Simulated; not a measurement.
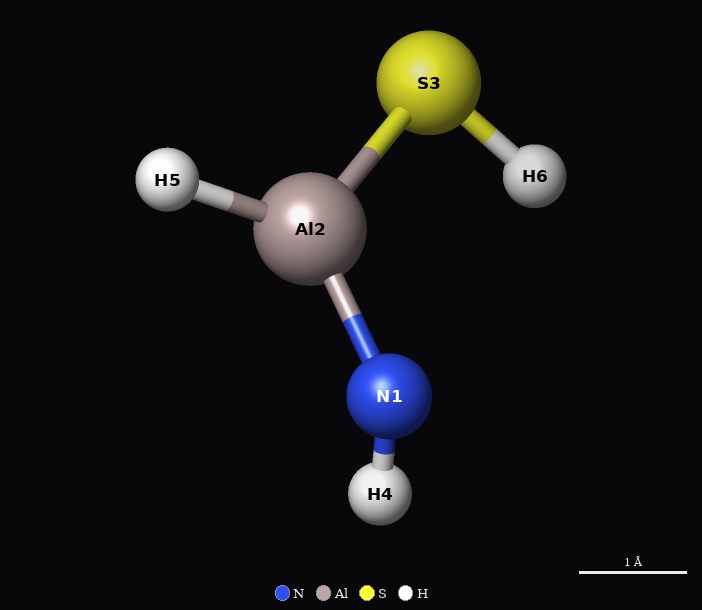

Orthographic view with a scale bar. State: neutral, doublet. The computed structure is the end point of a PBE0-D4/def2-TZVP optimisation. No frequency run is at hand to confirm it as a minimum.

Reconstruct the coordinates (Å) as seen: x to the right, y up, z towards the viewer, origin at the mean of the atomic positions.

```xyz
6
AlH3NS
N    0.20  -1.29   0.69
Al  -0.55   0.29   0.28
S    0.57   1.66  -0.99
H    0.11  -2.20   0.26
H   -1.89   0.75   0.96
H    1.57   0.79  -1.20
```

Timing: the PBE-D4/def2-TZVPP run behind this (6 atoms in its input) took 5.5 s of wall time on 2 threads of Arm Neoverse V1. The host was shared, and the program was a development build.
